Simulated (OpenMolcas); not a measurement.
# C4H4 (1-buten-3-yne): a chain of runs

We compute the energy (HF/ANO-RCC-VDZP), then the vertical excitations (CASSCF(10,10)/ANO-RCC-VDZP), then the excited states (CASPT2(10,10)/ANO-RCC-VDZP) of C4H4 (1-buten-3-yne). 

The calculation is run with OpenMolcas 26.06.

## 1. The molecule

The species is C4H4 (8 atoms), meant as a singlet with charge 0. As SMILES, `C#CC=C`. The shape is that of a GFN2-xTB optimisation.

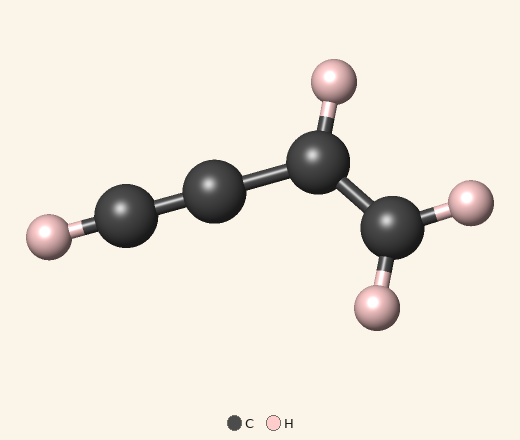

Viewed from a chosen angle; carbon dark grey, hydrogen pink.

## 2. The energy at HF/ANO-RCC-VDZP (DKH2, RICD fitting, scramble 0.25) (run 1)

step1.input

```
>>> EXPORT MOLCAS_PRINT=2

&GATEWAY
  Coord
  8
  angstrom
  C       -1.086010       1.562100      -0.894080
  C       -0.333360       0.838940      -0.300110
  C        0.567150      -0.002970       0.386570
  C        0.442320      -1.324100       0.428650
  H       -1.751630       2.193240      -1.403280
  H        1.383250       0.502670       0.888810
  H        1.146420      -1.939430       0.962230
  H       -0.368140      -1.830450      -0.068790
  Basis
  ANO-RCC-VDZP
  Group
  NoSym
  RICD

&SEWARD

&SCF
  PrOrbitals
  1 1
```

Command:

```sh
export MOLCAS_MEM=1860
pymolcas step1.input > step1.log
```

What it wrote:

```text
--- Start Module: gateway ---
[...]
--- Stop Module: gateway /rc=_RC_ALL_IS_WELL_ ---
--- Start Module: seward ---
[...]
      Basis functions           76
--- Stop Module: seward /rc=_RC_ALL_IS_WELL_ ---
[...]
--- Start Module: scf ---
[...]
       Convergence after  12 Iterations
[...]
::    Total SCF energy                               -153.8183955475
[...]
      Total spin, S                                     0.0000000000
[...]
      Total electronic charge=   28.000000
      Total            charge=   -0.000000
[...]
      Dipole Moment (debye):
      Origin of the operator (angstrom)=   -0.0866    0.2269   -0.0801
                   X=  2.1494E-01               Y= -4.4366E-01               Z=  1.8907E-01           Total=  5.2800E-01
      Quadrupole Moment (debye*angstrom):
[...]
--- Stop Module: scf /rc=_RC_ALL_IS_WELL_ ---
[...]
```

Wall time 3.9 s (1 thread of Arm Neoverse V1, shared host); peak memory 0.083 GiB.

## 3. The vertical excitations at CASSCF(10,10)/ANO-RCC-VDZP (DKH2, RICD fitting, 3 states averaged) (run 2)

step2.inp

```
* C4H4 CASSCF
>>> EXPORT MOLCAS_PRINT=2

&GATEWAY
 Coord
 8
 angstrom
 C       -1.086010       1.562100      -0.894080
 C       -0.333360       0.838940      -0.300110
 C        0.567150      -0.002970       0.386570
 C        0.442320      -1.324100       0.428650
 H       -1.751630       2.193240      -1.403280
 H        1.383250       0.502670       0.888810
 H        1.146420      -1.939430       0.962230
 H       -0.368140      -1.830450      -0.068790
 Basis = ANO-RCC-VDZP
 Group = NoSym
 RICD

&SEWARD

&RASSCF
 FileOrb = $CurrDir/step1.ScfOrb
 Spin = 1
 Nactel = 10 0 0
 Inactive = 9
 Ras2 = 10
 CIRoot = 3 3 1
 OrbListing = Nothing
 OrbAppear = Compact
```

Command:

```sh
export MOLCAS_MEM=1860
pymolcas step2.inp > step2.log
```

What it wrote:

```text
[...]
      Basis functions           76
[...]
      Number of active orbitals                 10
[...]
      Spin quantum number                      0.0
[...]
      Active orbitals                           10
[...]
      Number of CSFs                         19404
[...]
      Number of root(s) required                 3
[...]
      Convergence after 32 iterations
[...]
      printout of CI-coefficients larger than  0.05 for root  1
      energy=    -153.940811
      conf/sym  1111111111     Coeff  Weight
             1  2222200000   0.89044 0.79288
             4  2222u00d00   0.25252 0.06376
            12  22u22d0000   0.05175 0.00268
            14  22u2200d00   0.17303 0.02994
            27  2222020000  -0.05654 0.00320
            30  22220u0d00  -0.05818 0.00338
[...]
      Natural orbitals and occupation numbers for root  1
      sym 1:   1.981039   1.979825   1.946432   1.937039   1.902605   0.049602   0.020633   0.102216   0.063068   0.017541
      Natural orbitals and occupation numbers for root  2
      sym 1:   1.980731   1.979302   1.937596   1.000825   1.975172   0.063239   0.021321   0.995803   0.028391   0.017620
      Natural orbitals and occupation numbers for root  3
      sym 1:   1.979941   1.978858   1.922217   1.859759   1.330415   0.057767   0.021998   0.690240   0.140408   0.018397
      ************************************************************************************************************************
      *                                                    Final results                                                     *
[...]
::    RASSCF root number  1 Total energy:   -153.94081135
::    RASSCF root number  2 Total energy:   -153.69368962
::    RASSCF root number  3 Total energy:   -153.67511379
[...]
      Total electronic charge=   28.000000
      Total            charge=   -0.000000
[...]
```

Wall time 32 s (1 thread of Arm Neoverse V1, shared host); peak memory 0.083 GiB.

The roots found:

| excited state | energy (eV) |
| --- | --- |
| 1 | 6.725 |
| 2 | 7.230 |

## 4. The excited states at CASPT2(10,10)/ANO-RCC-VDZP (DKH2, RICD fitting, ipea shift 0.25 Eh, pt2 variant MS, 3 states averaged) (run 3)

step3.inp

```
* C4H4 CASPT2

&GATEWAY
 Coord
 8
 angstrom
 C       -1.086010       1.562100      -0.894080
 C       -0.333360       0.838940      -0.300110
 C        0.567150      -0.002970       0.386570
 C        0.442320      -1.324100       0.428650
 H       -1.751630       2.193240      -1.403280
 H        1.383250       0.502670       0.888810
 H        1.146420      -1.939430       0.962230
 H       -0.368140      -1.830450      -0.068790
 Basis
 ANO-RCC-VDZP
 Group
 NoSym
 RICD

&SEWARD

&RASSCF
 FileOrb
 $CurrDir/step2.RasOrb
 Spin
 1
 Nactel
 10 0 0
 Inactive
 9
 Ras2
 10
 CIRoot
 3 3 1
 OrbListing
 Nothing
 OrbAppear
 Compact

&CASPT2
 Multistate
 all
 Imaginary
 0.2

&RASSI
 NrOfJobIphs
 1 all
 IphNames
 JOBMIX
 EJob
```

Command:

```sh
export MOLCAS_MEM=1860
pymolcas step3.inp > step3.log
```

What it wrote:

```text
--- Start Module: gateway ---
[...]
      Basis functions           76
[...]
      Number of active orbitals                 10
[...]
      Spin quantum number                      0.0
[...]
      Active orbitals                           10
[...]
      Number of CSFs                         19404
[...]
      Number of root(s) required                 3
[...]
      Convergence after  7 iterations
[...]
      Natural orbitals and occupation numbers for root  1
      sym 1:   1.981038   1.979826   1.946432   1.937037   1.902604   0.049602   0.020633   0.102218   0.063070   0.017541
      Natural orbitals and occupation numbers for root  2
      sym 1:   1.980730   1.979304   1.937584   1.000836   1.975164   0.063243   0.021322   0.995796   0.028401   0.017620
      Natural orbitals and occupation numbers for root  3
      sym 1:   1.979941   1.978858   1.922211   1.859752   1.330411   0.057770   0.021998   0.690247   0.140414   0.018397
      ************************************************************************************************************************
      *                                                    Final results                                                     *
[...]
::    RASSCF root number  1 Total energy:   -153.94081489
::    RASSCF root number  2 Total energy:   -153.69368847
[...]
      Dipole Moment (debye):
      Origin of the operator (angstrom)=   -0.0866    0.2269   -0.0801
                   X= -9.4581E-01               Y=  1.0625E+00               Z= -7.3110E-01           Total=  1.5994E+00
      Quadrupole Moment (debye*angstrom):
[...]
::    MS-CASPT2 Root  3     Total energy:   -154.10918208
[...]
::    RASSI State    1     Total energy:    -154.35392668163820
::    RASSI State    2     Total energy:    -154.12192897936905
::    RASSI State    3     Total energy:    -154.10918208142709
[...]
```

Wall time 48 s (1 thread of Arm Neoverse V1, shared host); peak memory 0.083 GiB.

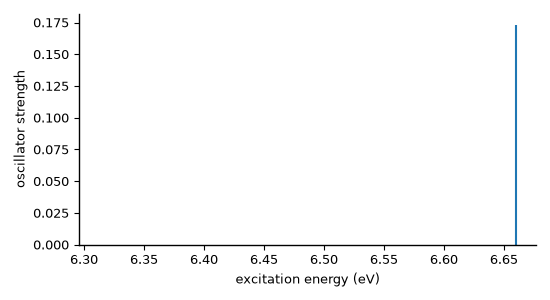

Vertical excitations as sticks.

The roots found:

| excited state | energy (eV) | strength |
| --- | --- | --- |
| 1 | 6.313 | 0.0000 |
| 2 | 6.660 | 0.1734 |

## 5. What came out

```
                                                                            quantity          value
                                                run 1, HF/ANO-RCC-VDZP: total energy  -153.81840 Eh
                                               run 1, HF/ANO-RCC-VDZP: dipole moment         0.53 D
                                                 run 1, HF/ANO-RCC-VDZP: HOMO energy       -9.31 eV
                                                 run 1, HF/ANO-RCC-VDZP: LUMO energy        2.42 eV
                                               run 1, HF/ANO-RCC-VDZP: HOMO–LUMO gap       11.73 eV
                  run 2, CASSCF(10,10)/ANO-RCC-VDZP: energy of the lowest of 3 roots  -153.94081 Eh
                   run 2, CASSCF(10,10)/ANO-RCC-VDZP: dipole moment (CASSCF density)         0.51 D
run 2, CASSCF(10,10)/ANO-RCC-VDZP: lowest excitation energy within this active space        6.72 eV
                  run 3, CASPT2(10,10)/ANO-RCC-VDZP: energy of the lowest of 3 roots  -154.35393 Eh
                   run 3, CASPT2(10,10)/ANO-RCC-VDZP: dipole moment (CASSCF density)         0.51 D
run 3, CASPT2(10,10)/ANO-RCC-VDZP: lowest excitation energy within this active space        6.31 eV
```

What this shows: Mulliken charges (run 1, HF/ANO-RCC-VDZP) run from -0.17 on C1 to +0.28 on C2. The basis has no diffuse functions, so Rydberg states are missing or pushed up, and the true lowest state may lie lower. The brightest of the 2 transitions from the ground state lies at 6.66 eV (186 nm, f = 0.173); the lowest, at 6.31 eV, has f = 0.000.
